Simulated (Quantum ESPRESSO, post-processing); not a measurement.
# AlN/Al(1-x)Ga(x)N (10-10) interfaces, on the lattice of AlN: a series in the share x of Ga, part 9 of 9

Wanted: a table for AlN/Al(1-x)Ga(x)N (10-10) interfaces, on the lattice of AlN against the share x of Ga, and what can be fitted to it.

Quantum ESPRESSO 7.5; plane-wave DFT, LDA, GBRV ultrasoft pseudopotentials.

So far. Step 15 (Relaxing cell and ions, 0.75):  The last row is no step: it is a fresh SCF in the final cell with a new plane-wave basis, -9 meV from the row before. Step 19 (Variable-cell relaxation, 1):  The last row is no step: it is a fresh SCF in the final cell with a new plane-wave basis, -16 meV from the row before.

## Step 21: SCF with pw.x, 1

System of this step: AlN/Al(1-x)Ga(x)N (10-10) superlattice, x = 4/4. The cell holds 32 atoms: 8 Al, 16 N and 8 Ga. Cell: a = 3.092 Å, b = 4.952 Å, c = 21.842 Å, α = 90.0°, β = 90.0°, γ = 90.0°. The structure's axis is c.

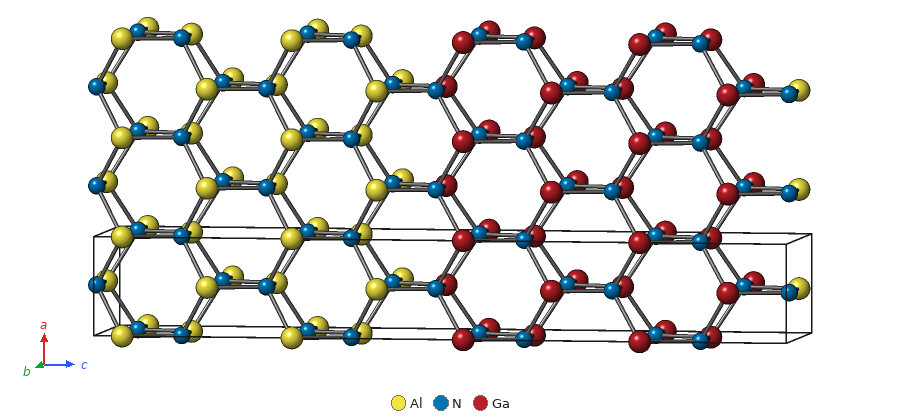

The cell of this step (aluminium yellow, nitrogen blue, gallium red). 3×1×1 cells are drawn. Some periodic images of atoms are drawn too.

m3.scf.in reads:

```
&control
  prefix = 'm3.scf'
  outdir = './out'
  pseudo_dir = './pseudo'
  calculation = 'scf'
  tprnfor = .true.
/
&system
  ibrav = 0
  nat = 32
  ntyp = 3
  ecutwfc = 40
  ecutrho = 200
  occupations = 'smearing'
  smearing = 'fd'
  degauss = 0.002
/
&electrons
  conv_thr = 1e-08
  mixing_beta = 0.4
  electron_maxstep = 160
  mixing_mode = 'TF'
  mixing_ndim = 12
/
ATOMIC_SPECIES
  Al  26.9815  al_lda_v1.uspp.F.UPF
  N   14.0070  n_lda_v1.2.uspp.F.UPF
  Ga  69.7230  ga_lda_v1.4.uspp.F.UPF
CELL_PARAMETERS angstrom
  3.09241662500000 0.00000000000000 0.00000000000000
  0.00000000000000 4.95246770000000 -0.00000107500000
  0.00000000000000 0.00000000000000 21.84190169200000
ATOMIC_POSITIONS crystal
  Al  0.500000000000 0.500114910800 0.000000000000
  N   0.500000000000 0.881885129000 -0.000000085805
  Al  0.000000000000 0.000115037000 0.040870838614
  N   0.000000000000 0.381884923800 0.040870992004
  Al  0.000000000000 0.500114911100 0.122613385564
  N   0.000000000000 0.881885128700 0.122613299833
  Al  0.500000000000 0.000115036100 0.163484224619
  N   0.500000000000 0.381884923300 0.163484378058
  Al  0.500000000000 0.500114910800 0.245226771667
  N   0.500000000000 0.881885129000 0.245226685862
  Al  0.000000000000 0.000115037000 0.286097610281
  N   0.000000000000 0.381884923800 0.286097763671
  Al  0.000000000000 0.500114911100 0.367840157231
  N   0.000000000000 0.881885128700 0.367840071500
  Al  0.500000000000 0.000115036100 0.408710996287
  N   0.500000000000 0.381884923300 0.408711149725
  Ga  0.500000000000 0.499022192700 0.490453543334
  N   0.500000000000 0.882977687700 0.489843495081
  Ga  0.000000000000 -0.000977811700 0.533608458486
  N   0.000000000000 0.382977993500 0.534218717589
  Ga  0.000000000000 0.499022142300 0.617840411968
  N   0.000000000000 0.882977967800 0.617230141960
  Ga  0.500000000000 -0.000977836300 0.660995314763
  N   0.500000000000 0.382977664000 0.661605373666
  Ga  0.500000000000 0.499022192700 0.745226771667
  N   0.500000000000 0.882977687700 0.744616723414
  Ga  0.000000000000 -0.000977811700 0.788381686819
  N   0.000000000000 0.382977993500 0.788991945922
  Ga  0.000000000000 0.499022142300 0.872613640301
  N   0.000000000000 0.882977967800 0.872003370293
  Ga  0.500000000000 -0.000977836300 0.915768543096
  N   0.500000000000 0.382977664000 0.916378601999
K_POINTS automatic
  6 5 1 0 0 0
```

Launch:

```sh
$ OMP_NUM_THREADS=1 mpirun -n 4 pw.x -nk 2 -in m3.scf.in > m3.scf.out
```

The log of the run:

```text
[banner, memory and clock lines left out]
Program PWSCF v.7.5 starts
[...]
Message from routine setup:
[...]
number of electrons       =       256.00
     number of Kohn-Sham states=          154
     kinetic-energy cutoff     =      40.0000  Ry
     charge density cutoff     =     200.0000  Ry
[...]
number of k points=    12  Fermi-Dirac smearing, width (Ry)=  0.0020
[...]
Dense  grid:   107741 G-vectors     FFT dimensions: (  27,  45, 192)
[...]
Starting wfcs are  192 randomized atomic wfcs
[...]
estimated scf accuracy    <    4558.23678051 Ry
[...]
negative rho (up, down):  1.193E-01 0.000E+00
[...]
estimated scf accuracy    <    3188.92949493 Ry
[...]
negative rho (up, down):  2.440E-03 0.000E+00
[...]
estimated scf accuracy    <     293.16020813 Ry
[...]
estimated scf accuracy    <      33.58291966 Ry
[...]
estimated scf accuracy    <     279.65811540 Ry
[...]
negative rho (up, down):  6.790E-06 0.000E+00
[...]
estimated scf accuracy    <     148.40665388 Ry
[...]
negative rho (up, down):  3.708E-05 0.000E+00
[...]
estimated scf accuracy    <       5.67290146 Ry
[...]
negative rho (up, down):  1.302E-02 0.000E+00
[...]
estimated scf accuracy    <       1.94858251 Ry
[...]
negative rho (up, down):  4.468E-03 0.000E+00
[...]
estimated scf accuracy    <       0.92535727 Ry
[...]
negative rho (up, down):  4.033E-03 0.000E+00
[...]
estimated scf accuracy    <       0.80103013 Ry
[...]
negative rho (up, down):  2.820E-04 0.000E+00
[...]
estimated scf accuracy    <       0.57467959 Ry
[...]
estimated scf accuracy    <       0.51058102 Ry
[...]
estimated scf accuracy    <       0.39725989 Ry
[...]
estimated scf accuracy    <       0.29649022 Ry
[...]
estimated scf accuracy    <       0.18949706 Ry
[...]
estimated scf accuracy    <       0.16536505 Ry
[...]
estimated scf accuracy    <       0.15674325 Ry
[...]
estimated scf accuracy    <       0.09176116 Ry
[...]
estimated scf accuracy    <       0.01828952 Ry
[...]
estimated scf accuracy    <       0.00071596 Ry
[...]
estimated scf accuracy    <       0.00019375 Ry
[...]
estimated scf accuracy    <       0.00003164 Ry
[...]
estimated scf accuracy    <       0.00000512 Ry
[...]
estimated scf accuracy    <       0.00000253 Ry
[...]
estimated scf accuracy    <       0.00000350 Ry
[...]
estimated scf accuracy    <       0.00000137 Ry
[...]
estimated scf accuracy    <       0.00000009 Ry
[...]
estimated scf accuracy    <       0.00000003 Ry
[...]
estimated scf accuracy    <       0.00000002 Ry
[...]
the Fermi energy is    11.2009 ev
!    total energy              =   -3697.86366227 Ry
     estimated scf accuracy    <          8.9E-09 Ry
     smearing contrib. (-TS)   =       0.00000000 Ry
     internal energy E=F+TS    =   -3697.86366227 Ry
[...]
one-electron contribution =   -8886.93323150 Ry
     hartree contribution      =    4582.95738618 Ry
     xc contribution           =    -504.98911878 Ry
     ewald contribution        =    1111.10130183 Ry
     convergence has been achieved in  30 iterations
[...]
Total force =     0.061151     Total SCF correction =     0.000831
[...]
```

Run time: 6.7 min. Hardware: 4 MPI ranks of Arm Neoverse V2, shared host; peak memory 1 GiB.

Read from the output:

```
free energy  : -50311.9982 eV
Fermi energy : 11.20 eV
```

## Step 22: The line-up

This step gave:

| Property | Result |
| --- | --- |
| mean potential in the stack, first crystal | 3.322 eV |
| slope of the running mean in the stack, first crystal | -4.60e-4 eV/Å |
| mean potential in the stack, second crystal | 3.295 eV |
| valence top over the bulk's mean potential, second crystal | 6.650 eV |
| conduction bottom over the bulk's mean potential, second crystal | 8.972 eV |
| slope of the running mean in the stack, second crystal | -3.44e-4 eV/Å |
| period along the stack, second crystal | 5.565 Å |

## Step 23: The series side by side

The series in one table:

| the share x of Ga | valence offset (eV) | conduction offset (eV) | gap of the second crystal on the mesh (eV) | period of the second crystal (Å) |
| --- | --- | --- | --- | --- |
| 0.25 | 0.3213 | -0.2731 | 3.761 | 5.405 |
| 0.5 | 0.5002 | -0.6442 | 3.211 | 5.459 |
| 0.75 | 0.6345 | -0.9245 | 2.796 | 5.51 |
| 1 | 0.9792 | -1.054 | 2.322 | 5.565 |

## Step 24: Worked from the printed numbers

For the member at 1: valence offset = (6.650 + 3.295) − (5.643 + 3.322) = 0.980 eV, each valence top over its crystal's mean potential plus that mean in the stack.

A least-squares line through the valence offset has a slope of 0.843 eV per unit of the series and misses single members by up to 0.080 eV.

## Step 25: Summary of results

| Quantity | Value |
| --- | --- |
| valence offset, at 0.25 and at 1 | 0.32, 0.98 eV |
| conduction offset, at 0.25 and at 1 | -0.27, -1.05 eV |
| gap of the second crystal on the mesh, at 0.25 and at 1 | 3.76, 2.32 eV |
| period of the second crystal, at 0.25 and at 1 | 5.40, 5.56 Å |

In words: The series holds 4 members (LDA, GBRV ultrasoft). From 0.25 to 1 the valence offset rises from 0.32 to 0.98 eV. From 0.25 to 1 the conduction offset falls from -0.27 to -1.05 eV. From 0.25 to 1 the gap of the second crystal on the mesh falls from 3.76 to 2.32 eV. From 0.25 to 1 the period of the second crystal rises from 5.40 to 5.56 Å. Ordered cells stand for random alloys; interfaces are abrupt and unrelaxed; gaps of this level are too small; no spin-orbit coupling; edges are those of the mesh.

[Logs are printed without paths, hosts, clocks, repeated set-up lines and the standing remarks that a program may print on its own settings, such as how far it seeks lower states.]

[Hosts, paths, dates, database ids (printed as entryN), source tags and the programs' standing remarks are cut or masked in the printed files.]

[Maps of the electrostatic potential energy from the unnamed code leave out the sawtooth potential of an applied field or a dipole correction, so their vacuum need not be flat; planar profiles and work functions include it.]
